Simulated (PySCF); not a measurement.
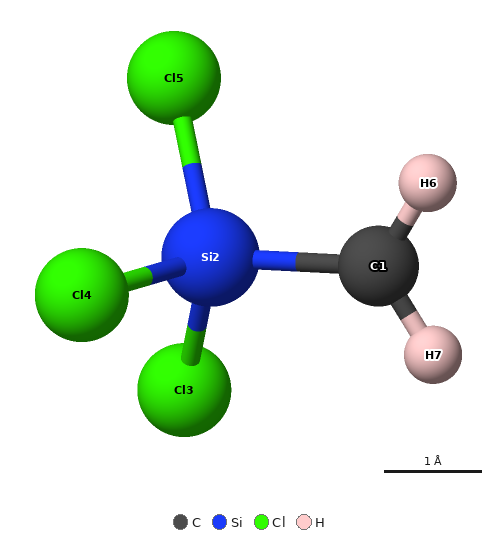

Figure 1. The starting structure (ball-and-stick view, seen at a tilt; atoms are numbered from 1 in the order of the input). Bond lengths as drawn: Cl–Si 2.02 to 2.03 Å, C–H 1.08 Å and C–Si 1.85 Å.

# Geometry relaxation, with input and output: CH2Cl3Si

- system: CH2Cl3Si, multiplicity 2
- method: PBE0-D3(BJ)/def2-SVP geometry optimisation, gas phase (PySCF 2.14.0)

### The input
```
{"job": {"xc": "PBE0", "basis": "def2-SVP", "d3": "d3bj", "grid": 1, "kind": "geom"}, "charge": 0, "multiplicity": 2}
C     -1.000603    -0.086014     0.103625
Si     0.771908     0.356076    -0.174109
Cl     1.532514    -0.751696    -1.683283
Cl     0.949150     2.319113    -0.675504
Cl     1.835559     0.038077     1.514698
H     -1.467873    -0.005019     1.068881
H     -1.638685    -0.428228    -0.691599
```

The first line tells a small driver script what to run in PySCF; the rest is the geometry in Å.

Hardware: 1 CPU thread, shared host.

Launch command:
```bash
OMP_NUM_THREADS=1 python <driver script> task.json out
```

### Log
```
step   0  E = -1708.33863895  max force = 0.020979
step   1  E = -1708.34002231  max force = 0.005909
step   2  E = -1708.34019673  max force = 0.001357
step   3  E = -1708.34016262  max force = 0.001916
step   4  E = -1708.34018244  max force = 0.000938
step   5  E = -1708.34019910  max force = 0.000560
step   6  E = -1708.34019794  max force = 0.000168
optimisation converged
```

### Trajectory as extended XYZ (Å, eV, eV/Å), 7 frames, from step=0 to step=6
```
7
Properties=species:S:1:pos:R:3:forces:R:3 step=0 energy=-46486.26216
C    -1.0006   -0.0860    0.1036    1.0527   0.1999  -0.1418
Si    0.7719    0.3561   -0.1741   -1.0788  -0.0654   0.1348
Cl    1.5325   -0.7517   -1.6833    0.2611  -0.3550  -0.4659
Cl    0.9492    2.3191   -0.6755    0.0483   0.4374  -0.1082
Cl    1.8356    0.0381    1.5147    0.3196  -0.1030   0.4870
H    -1.4679   -0.0050    1.0689   -0.2400   0.0971   0.6887
H    -1.6387   -0.4282   -0.6916   -0.3629  -0.2111  -0.5947
7
Properties=species:S:1:pos:R:3:forces:R:3 step=1 energy=-46486.29980
C    -0.9800   -0.1418    0.1235   -0.1083   0.0405  -0.0186
Si    0.7382    0.3874   -0.1861    0.3038  -0.0900   0.0020
Cl    1.5560   -0.7140   -1.7265   -0.1092   0.1483   0.1620
Cl    0.8784    2.3792   -0.6927   -0.0613  -0.1513   0.0362
Cl    1.8683    0.0896    1.5109   -0.1360   0.0410  -0.1710
H    -1.4385   -0.0650    1.1168    0.0561  -0.0052  -0.0588
H    -1.6275   -0.5018   -0.6851    0.0549   0.0167   0.0483
7
Properties=species:S:1:pos:R:3:forces:R:3 step=2 energy=-46486.30455
C    -0.9833   -0.1208    0.1089   -0.0353  -0.0499   0.0217
Si    0.7518    0.3653   -0.1758   -0.0036   0.0698  -0.0300
Cl    1.5644   -0.7170   -1.7164   -0.0039   0.0144   0.0234
Cl    0.8752    2.3578   -0.6721    0.0105  -0.0462   0.0152
Cl    1.8564    0.0635    1.5233   -0.0120  -0.0042  -0.0185
H    -1.4456   -0.0389    1.0991    0.0185  -0.0004  -0.0384
H    -1.6271   -0.4731   -0.7046    0.0258   0.0166   0.0267
7
Properties=species:S:1:pos:R:3:forces:R:3 step=3 energy=-46486.30362
C    -0.9644   -0.1774    0.1115    0.0091   0.0622  -0.0052
Si    0.7417    0.4021   -0.1802   -0.0761  -0.0985   0.0199
Cl    1.5805   -0.6402   -1.7292    0.0474  -0.0081  -0.0498
Cl    0.8000    2.3947   -0.6556   -0.0073   0.0772  -0.0150
Cl    1.8542    0.1156    1.5126    0.0483  -0.0006   0.0477
H    -1.4238   -0.1134    1.1026   -0.0136  -0.0153   0.0132
H    -1.5982   -0.5451   -0.7007   -0.0078  -0.0168  -0.0109
7
Properties=species:S:1:pos:R:3:forces:R:3 step=4 energy=-46486.30416
C    -0.9606   -0.1972    0.1041    0.0126   0.0430  -0.0049
Si    0.7370    0.4104   -0.1760   -0.0120  -0.0482   0.0064
Cl    1.6056   -0.5956   -1.7340    0.0156   0.0008  -0.0228
Cl    0.7625    2.4112   -0.6306   -0.0119   0.0353  -0.0021
Cl    1.8551    0.1276    1.5159    0.0166  -0.0015   0.0237
H    -1.4241   -0.1470    1.0939   -0.0146  -0.0137   0.0163
H    -1.5846   -0.5730   -0.7118   -0.0063  -0.0156  -0.0166
7
Properties=species:S:1:pos:R:3:forces:R:3 step=5 energy=-46486.30461
C    -0.9665   -0.1819    0.1034   -0.0050  -0.0166   0.0012
Si    0.7394    0.4025   -0.1730    0.0288   0.0286  -0.0065
Cl    1.6012   -0.6110   -1.7324   -0.0041   0.0145   0.0129
Cl    0.7784    2.4058   -0.6320   -0.0057  -0.0248   0.0105
Cl    1.8608    0.1183    1.5190   -0.0218  -0.0050  -0.0172
H    -1.4333   -0.1376    1.0925    0.0014  -0.0001  -0.0020
H    -1.5877   -0.5594   -0.7150    0.0064   0.0034   0.0012
7
Properties=species:S:1:pos:R:3:forces:R:3 step=6 energy=-46486.30458
C    -0.9641   -0.1870    0.1039   -0.0021  -0.0033  -0.0017
Si    0.7387    0.4068   -0.1735    0.0021   0.0002  -0.0035
Cl    1.6009   -0.6043   -1.7332    0.0077   0.0086  -0.0002
Cl    0.7715    2.4088   -0.6320   -0.0059  -0.0012   0.0072
Cl    1.8590    0.1231    1.5183   -0.0042  -0.0031  -0.0009
H    -1.4305   -0.1453    1.0933   -0.0001  -0.0018  -0.0006
H    -1.5840   -0.5656   -0.7148    0.0026   0.0006  -0.0004
```

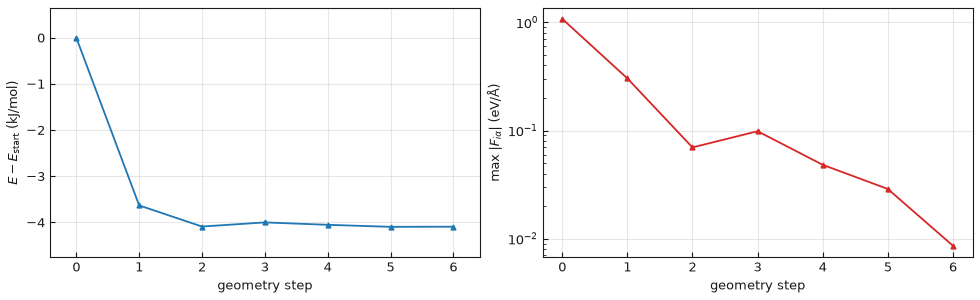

Figure 2. Progress of the relaxation, step by step (steps are counted from 0).

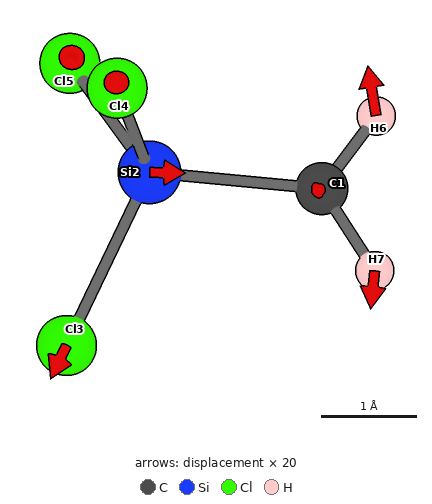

Figure 3. The starting structure with the displacements as red arrows, magnified 20 times (ball-and-stick view, seen at a tilt). The two geometries are laid on each other by the best rigid fit. The atom that moves furthest after the best rigid fit is H6 (0.027 Å). By element the largest moves are H 0.027 Å, Cl 0.022 Å, Si 0.020 Å, C 0.008 Å. Among the contacts that change: Si2–Cl3 2.021 → 2.049 Å, C1–Si2 1.848 → 1.825 Å, Si2–Cl4 2.034 → 2.054 Å, C1–H6 1.075 → 1.095 Å. The energy falls by 4.09 kJ/mol in 6 geometry steps. The largest force component goes from 1.1 to 0.0086 eV/Å. (Atoms are counted from 1 in the order of the input.)

### Results in brief

```json
{"quantity": "outcome", "value": "converged"}
{"quantity": "total energy", "value": "−1708.340198 hartree"}
{"quantity": "⟨S²⟩", "value": "0.754"}
{"quantity": "dipole moment", "value": "2.00 D"}
{"quantity": "point group", "value": "Cs"}
{"quantity": "wall time", "value": "38 s"}
{"quantity": "peak memory", "value": "0.48 GiB"}
```

Hardware: one thread of Arm Neoverse V2. The machine was shared with other jobs.
